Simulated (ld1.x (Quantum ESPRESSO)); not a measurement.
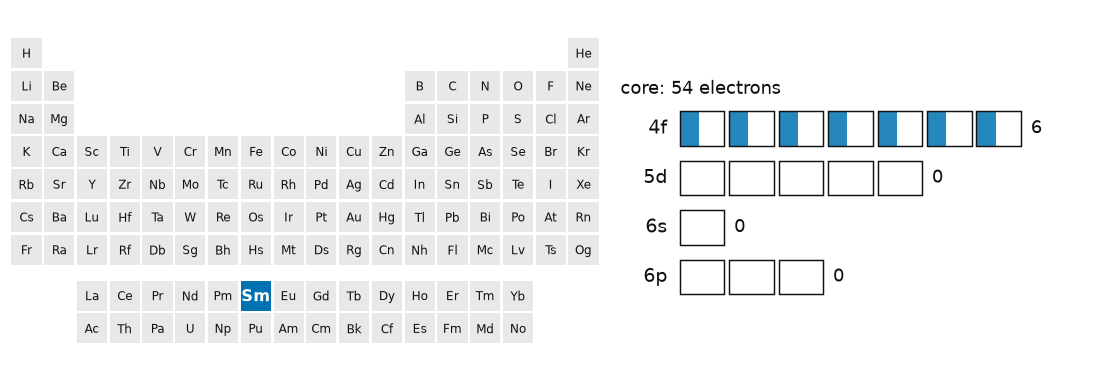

Left, the place of samarium in the periodic table; right, the valence shells of the reference configuration: a box for each of the 2l + 1 orbitals, shaded by the share of the shell that is filled, with the electron count at the right.

Sm: pseudopotential generation (part 1 of 2)

Samarium (Sm, Z = 62), core [Xe], reference valence 4f6 5d0 6s0 6p0 (an ion of charge +2), valence charge 8. Computed at this level: PAW potential, PBEsol, scalar-relativistic, made with ld1.x (Quantum ESPRESSO) 7.5.

### The input
```
 &input
   title='Sm', zed=62., rel=1, dft='PBESOL', iswitch=3,
   config='[Xe] 4f6 5d0 6s0 6p0',
   nld=4, rlderiv=3.95, eminld=-3.0, emaxld=5.0, deld=0.02
 /
 &inputp
   pseudotype=3, lpaw=.true., tm=.true., lloc=-1, rcloc=1.85,
   nlcc=.true., rcore=0.55,
   which_augfun='BESSEL', rmatch_augfun=0.50,
   file_pseudopw='Sm.UPF', file_wfcaegen='ae.wfc', file_wfcncgen='nc.wfc', file_beta='beta', file_chi='chi', file_wfcusgen='us.wfc'
 /
8
6S  1  0   0.00   0.00  2.80  3.65  0.0
6S  1  0   0.00   0.60  2.80  3.65  0.0
6P  2  1   0.00   0.00  2.90  3.55  0.0
6P  2  1   0.00   2.75  2.90  3.55  0.0
5D  3  2   0.00   0.00  0.60  0.80  0.0
5D  3  2   0.00   1.60  0.60  0.80  0.0
4F  4  3   6.00   0.00  1.00  1.25  0.0
4F  4  3   0.00  -0.85  1.00  1.25  0.0
 &test
   configts(1)='4f6 5d0 6s0 6p0'
 /
```

### Input of the test run
```
 &input
   title='Sm', zed=62., rel=1, dft='PBESOL', iswitch=2,
   config='[Xe] 4f6 5d0 6s0 6p0'
 /
 &test
   file_pseudo='Sm.UPF', nconf=8,
   configts(1)='4f6 5d0 6s0 6p0',
   configts(2)='4f6 5d0 6s2 6p0',
   configts(3)='4f6 5d0 6s1 6p0',
   configts(4)='4f5 5d0 6s0 6p0',
   configts(5)='4f7 5d0 6s0 6p0',
   configts(6)='4f6 5d0 6s0 6p2',
   configts(7)='4f6 5d1 6s0 6p0',
   configts(8)='4f6 5d0.5 6s1.5 6p0'
 /
```

Command:
```bash
ld1.x < Sm.in > Sm.out
```

### Log
```
     Program LD1 v.7.5
     --------------------------- All-electron run ----------------------------

     Sm
     scalar relativistic calculation

     atomic number is 62.00
     dft =PBESOL   lsd =0 sic =0 latt =0  beta=0.20 tr2=1.0E-14
     Exchange-correlation= PBESOL
                           (   1   4  10   8   0   0   0)
     mesh =1259 r(mesh) =  99.27220 a.u. xmin = -7.00 dx = 0.01250
     1 Ry =  13.60569312 eV, c = 137.03599908

     n l     nl                  e(Ry)          e(Ha)          e(eV)
     1 0     1S 1( 2.00)     -3430.4405     -1715.2202    -46673.5201
     2 0     2S 1( 2.00)      -561.4026      -280.7013     -7638.2719
     2 1     2P 1( 6.00)      -500.9453      -250.4727     -6815.7082
     3 0     3S 1( 2.00)      -123.7378       -61.8689     -1683.5390
     3 1     3P 1( 6.00)      -104.8416       -52.4208     -1426.4428
     4 0     4S 1( 2.00)       -25.3468       -12.6734      -344.8606
     4 1     4P 1( 6.00)       -19.1376        -9.5688      -260.3803
     3 2     3D 1(10.00)       -79.2525       -39.6262     -1078.2848
     5 0     5S 1( 2.00)        -4.1660        -2.0830       -56.6810
     5 1     5P 1( 6.00)        -2.6865        -1.3432       -36.5510
     4 2     4D 1(10.00)       -10.4300        -5.2150      -141.9071
     4 3     4F 1( 6.00)        -1.1566        -0.5783       -15.7368
     5 2     5D 1( 0.00)        -0.9966        -0.4983       -13.5596
     6 0     6S 1( 0.00)        -1.0003        -0.5001       -13.6093
     6 1     6P 1( 0.00)        -0.7098        -0.3549        -9.6568

     final scf error:  2.2E-15 reached in  32 iterations

     Etot =  -20845.827766 Ry,  -10422.913883 Ha, -283621.935478 eV

     Ekin =   22282.948769 Ry,   11141.474385 Ha,  303174.962828 eV
     Encl =  -50698.583241 Ry,  -25349.291621 Ha, -689789.365353 eV
     Eh   =    8032.372793 Ry,    4016.186397 Ha,  109285.999271 eV
     Exc  =    -462.566087 Ry,    -231.283043 Ha,   -6293.532223 eV

     normalization and overlap integrals

     s(1S/1S) =  1.000000  <r> =   0.0227  <r2> =    0.0007  r(max) =   0.0144
     s(2S/2S) =  1.000000  <r> =   0.0970  <r2> =    0.0111  r(max) =   0.0819
     s(2P/2P) =  1.000000  <r> =   0.0855  <r2> =    0.0089  r(max) =   0.0662
     s(3S/3S) =  1.000000  <r> =   0.2550  <r2> =    0.0743  r(max) =   0.2341
     s(3P/3P) =  1.000000  <r> =   0.2534  <r2> =    0.0744  r(max) =   0.2283
     s(4S/4S) =  1.000000  <r> =   0.5793  <r2> =    0.3788  r(max) =   0.5408
     s(4P/4P) =  1.000000  <r> =   0.6135  <r2> =    0.4281  r(max) =   0.5615
     s(3D/3D) =  1.000000  <r> =   0.2310  <r2> =    0.0628  r(max) =   0.1869
     s(5S/5S) =  1.000000  <r> =   1.4074  <r2> =    2.2278  r(max) =   1.2654
     s(5P/5P) =  1.000000  <r> =   1.6458  <r2> =    3.0706  r(max) =   1.4339
     s(4D/4D) =  1.000000  <r> =   0.6711  <r2> =    0.5229  r(max) =   0.5903
     s(4F/4F) =  1.000000  <r> =   0.9917  <r2> =    1.3307  r(max) =   0.6129
     s(5D/5D) =  1.000000  <r> =   2.5304  <r2> =    7.4651  r(max) =   2.0347
     s(6S/6S) =  1.000000  <r> =   3.5641  <r2> =   14.1923  r(max) =   3.2312
     s(6P/6P) =  1.000000  <r> =   4.3640  <r2> =   21.3090  r(max) =   3.9466

     ------------------------ End of All-electron run ------------------------

     --------------------- Generating PAW atomic setup --------------------

      Generating local potential from pseudized AE potential:
      Matching radius rcloc =   1.8500

      Local pseudo, rcloc= 1.864 Estimated cut-off energy=     6.84 Ry

      Computing core charge for nlcc:

       r > 0.55 : true rho core
       r < 0.55 : rho core = a sin(br)/r    a=  82.72  b=   3.81

      Integrated core pseudo-charge :  30.26
      Wfc-us  6S rcutus= 3.661  Estimated cut-off energy=     3.52 Ry
      Wfc-us  6S rcutus= 3.661  Estimated cut-off energy=     7.05 Ry
      Wfc-us  6P rcutus= 3.571  Estimated cut-off energy=     5.67 Ry
      Wfc-us  6P rcutus= 3.571  Estimated cut-off energy=    12.57 Ry
      Wfc-us  5D rcutus= 0.797  Estimated cut-off energy=   238.20 Ry
      Wfc-us  5D rcutus= 0.797  Estimated cut-off energy=   262.22 Ry
      Wfc-us  4F rcutus= 1.250  Estimated cut-off energy=   100.76 Ry
      Wfc-us  4F rcutus= 1.250  Estimated cut-off energy=   102.95 Ry

     Required augmentation: BESSEL   radius:    0.500000
     Suggested rho cutoff for augmentation: 614.07 Ry

     Estimated PAW energy = -484.623387 Ryd

     The PAW screened D coefficients
     1.68203     1.27164     0.00000     0.00000     0.00000     0.00000
     0.00000     0.00000
     1.27164     1.05850     0.00000     0.00000     0.00000     0.00000
     0.00000     0.00000
     0.00000     0.00000     0.19808     0.18786     0.00000     0.00000
     0.00000     0.00000
     0.00000     0.00000     0.18786     0.48007     0.00000     0.00000
     0.00000     0.00000
     0.00000     0.00000     0.00000     0.00000    -1.08386    -3.47845
     0.00000     0.00000
     0.00000     0.00000     0.00000     0.00000    -3.47845   -11.32691
     0.00000     0.00000
     0.00000     0.00000     0.00000     0.00000     0.00000     0.00000
    -4.70938    -2.67347
     0.00000     0.00000     0.00000     0.00000     0.00000     0.00000
    -2.67347    -1.51702

     The PAW descreened D coefficients (US)
    -4.93607    -3.43930     0.00000     0.00000     0.00000     0.00000
     0.00000     0.00000
    -3.43930    -2.04033     0.00000     0.00000     0.00000     0.00000
     0.00000     0.00000
     0.00000     0.00000     0.31709     0.32790     0.00000     0.00000
     0.00000     0.00000
     0.00000     0.00000     0.32790     2.01118     0.00000     0.00000
     0.00000     0.00000
     0.00000     0.00000     0.00000     0.00000    -0.99727    -3.24579
     0.00000     0.00000
     0.00000     0.00000     0.00000     0.00000    -3.24579   -10.72515
     0.00000     0.00000
     0.00000     0.00000     0.00000     0.00000     0.00000     0.00000
     4.28418     2.66008
     0.00000     0.00000     0.00000     0.00000     0.00000     0.00000
     2.66008     1.64556

     ------------------- End of pseudopotential generation -------------------

     --------------------------- All-electron run ----------------------------

     Sm
     scalar relativistic calculation

     atomic number is 62.00
     dft = SLA  PW   PSX  PSC   lsd =0 sic =0 latt =0  beta=0.20 tr2=1.0E-14
     Exchange-correlation=  SLA  PW   PSX  PSC
                           (   1   4  10   8   0   0   0)
     mesh =1259 r(mesh) =  99.27220 a.u. xmin = -7.00 dx = 0.01250
     1 Ry =  13.60569312 eV, c = 137.03599908

     n l     nl                  e(Ry)          e(Ha)          e(eV)
     1 0     1S 1( 2.00)     -3430.4405     -1715.2202    -46673.5201
     2 0     2S 1( 2.00)      -561.4026      -280.7013     -7638.2719
     2 1     2P 1( 6.00)      -500.9453      -250.4727     -6815.7082
     3 0     3S 1( 2.00)      -123.7378       -61.8689     -1683.5390
     3 1     3P 1( 6.00)      -104.8416       -52.4208     -1426.4428
     4 0     4S 1( 2.00)       -25.3468       -12.6734      -344.8606
     4 1     4P 1( 6.00)       -19.1376        -9.5688      -260.3803
     3 2     3D 1(10.00)       -79.2525       -39.6262     -1078.2848
     5 0     5S 1( 2.00)        -4.1660        -2.0830       -56.6810
     5 1     5P 1( 6.00)        -2.6865        -1.3432       -36.5510
     4 2     4D 1(10.00)       -10.4300        -5.2150      -141.9071
     4 3     4F 1( 6.00)        -1.1566        -0.5783       -15.7368
     5 2     5D 1( 0.00)        -0.9966        -0.4983       -13.5596
     6 0     6S 1( 0.00)        -1.0003        -0.5001       -13.6093
     6 1     6P 1( 0.00)        -0.7098        -0.3549        -9.6568

     final scf error:  2.2E-15 reached in  32 iterations

     Etot =  -20845.827766 Ry,  -10422.913883 Ha, -283621.935478 eV

     Ekin =   22282.948769 Ry,   11141.474385 Ha,  303174.962828 eV
     Encl =  -50698.583241 Ry,  -25349.291621 Ha, -689789.365353 eV
     Eh   =    8032.372793 Ry,    4016.186397 Ha,  109285.999271 eV
     Exc  =    -462.566087 Ry,    -231.283043 Ha,   -6293.532223 eV

     normalization and overlap integrals

     s(1S/1S) =  1.000000  <r> =   0.0227  <r2> =    0.0007  r(max) =   0.0144
     s(2S/2S) =  1.000000  <r> =   0.0970  <r2> =    0.0111  r(max) =   0.0819
     s(2P/2P) =  1.000000  <r> =   0.0855  <r2> =    0.0089  r(max) =   0.0662
     s(3S/3S) =  1.000000  <r> =   0.2550  <r2> =    0.0743  r(max) =   0.2341
     s(3P/3P) =  1.000000  <r> =   0.2534  <r2> =    0.0744  r(max) =   0.2283
     s(4S/4S) =  1.000000  <r> =   0.5793  <r2> =    0.3788  r(max) =   0.5408
     s(4P/4P) =  1.000000  <r> =   0.6135  <r2> =    0.4281  r(max) =   0.5615
     s(3D/3D) =  1.000000  <r> =   0.2310  <r2> =    0.0628  r(max) =   0.1869
     s(5S/5S) =  1.000000  <r> =   1.4074  <r2> =    2.2278  r(max) =   1.2654
     s(5P/5P) =  1.000000  <r> =   1.6458  <r2> =    3.0706  r(max) =   1.4339
     s(4D/4D) =  1.000000  <r> =   0.6711  <r2> =    0.5229  r(max) =   0.5903
     s(4F/4F) =  1.000000  <r> =   0.9917  <r2> =    1.3307  r(max) =   0.6129
     s(5D/5D) =  1.000000  <r> =   2.5304  <r2> =    7.4651  r(max) =   2.0347
     s(6S/6S) =  1.000000  <r> =   3.5641  <r2> =   14.1923  r(max) =   3.2312
     s(6P/6P) =  1.000000  <r> =   4.3640  <r2> =   21.3090  r(max) =   3.9466

     ------------------------ End of All-electron run ------------------------

     Computing logarithmic derivative in   3.97147

       Warning: n=3, l=2 expected 0 nodes, found 1
       Setting wfc to zero for this iteration
       (This warning will only be printed once per wavefunction)

       Zero norm: self consistency problem; state:  2 (l=  2, j=0.0)
     Computing logarithmic derivative in   3.97147
     Computing the partial wave expansion
     R is outside the sphere for l=    0 j= 0.00
     R is outside the sphere for l=    0 j= 0.00
     R is outside the sphere for l=    1 j= 0.00
     R is outside the sphere for l=    1 j= 0.00
     R is outside the sphere for l=    2 j= 0.00
     R is outside the sphere for l=    2 j= 0.00
     R is outside the sphere for l=    3 j= 0.00
     R is outside the sphere for l=    3 j= 0.00

     ---------------------- Testing the pseudopotential ----------------------

     Sm
     scalar relativistic calculation

     atomic number is 62.00   valence charge is  8.00
     dft = SLA  PW   PSX  PSC   lsd =0 sic =0 latt =0  beta=0.20 tr2=1.0E-14
     mesh =1259 r(mesh) =  99.27220 xmin = -7.00 dx = 0.01250

     n l     nl             e AE (Ry)        e PS (Ry)    De AE-PS (Ry)
     4 3     4F   1( 6.00)       -1.15663       -1.15664        0.00000
     3 2     5D   1( 0.00)       -0.99661       -0.99661        0.00000
     1 0     6S   1( 0.00)       -1.00026       -1.00027        0.00000
     2 1     6P   1( 0.00)       -0.70976       -0.70977        0.00000

     eps = 1.1E-15  iter =  4

     Etot =  -20845.827766 Ry,  -10422.913883 Ha, -283621.935478 eV
     Etotps =  -484.623389 Ry,    -242.311695 Ha,   -6593.637112 eV

     Ekin =     196.925146 Ry,      98.462573 Ha,    2679.303109 eV
     Encl =    -253.316493 Ry,    -126.658247 Ha,   -3446.546469 eV
     Ehrt =      34.334038 Ry,      17.167019 Ha,     467.138390 eV
     Ecxc =    -462.566081 Ry,    -231.283040 Ha,   -6293.532142 eV
     (Ecc =     -79.793483 Ry,     -39.896742 Ha,   -1085.645643 eV)

     ---------------------- End of pseudopotential test ----------------------
```

### Output of the test run (extracts)
```
     ---------------------- Testing the pseudopotential ----------------------

     Sm
     scalar relativistic calculation

     atomic number is 62.00   valence charge is  8.00
     dft =SLA  PW   PSX  PSC   lsd =0 sic =0 latt =0  beta=0.20 tr2=1.0E-14
     mesh =1259 r(mesh) =  99.27220 xmin = -7.00 dx = 0.01250

     n l     nl             e AE (Ry)        e PS (Ry)    De AE-PS (Ry)
     4 3     4F   1( 6.00)       -1.15663       -1.15664        0.00000
     3 2     5D   1( 0.00)       -0.99661       -0.99661        0.00000
     1 0     6S   1( 0.00)       -1.00026       -1.00027        0.00000
     2 1     6P   1( 0.00)       -0.70976       -0.70977        0.00000

     eps = 1.2E-15  iter =  4

     Etot =  -20845.827766 Ry,  -10422.913883 Ha, -283621.935472 eV
     Etotps =  -484.623389 Ry,    -242.311695 Ha,   -6593.637112 eV

     Ekin =     196.925146 Ry,      98.462573 Ha,    2679.303108 eV
     Encl =    -253.316493 Ry,    -126.658247 Ha,   -3446.546469 eV
     Ehrt =      34.334038 Ry,      17.167019 Ha,     467.138390 eV
     Ecxc =    -462.566081 Ry,    -231.283040 Ha,   -6293.532142 eV
     (Ecc =     -79.793483 Ry,     -39.896742 Ha,   -1085.645643 eV)

     ---------------------- End of pseudopotential test ----------------------
```

(Continued in part 2.) Outcome of the run: generated, with a ghost state; ld1.x warns of wrong node counts.

Timing: the calculation behind this needed 1.5 s (wall time) on one thread (processor not recorded).
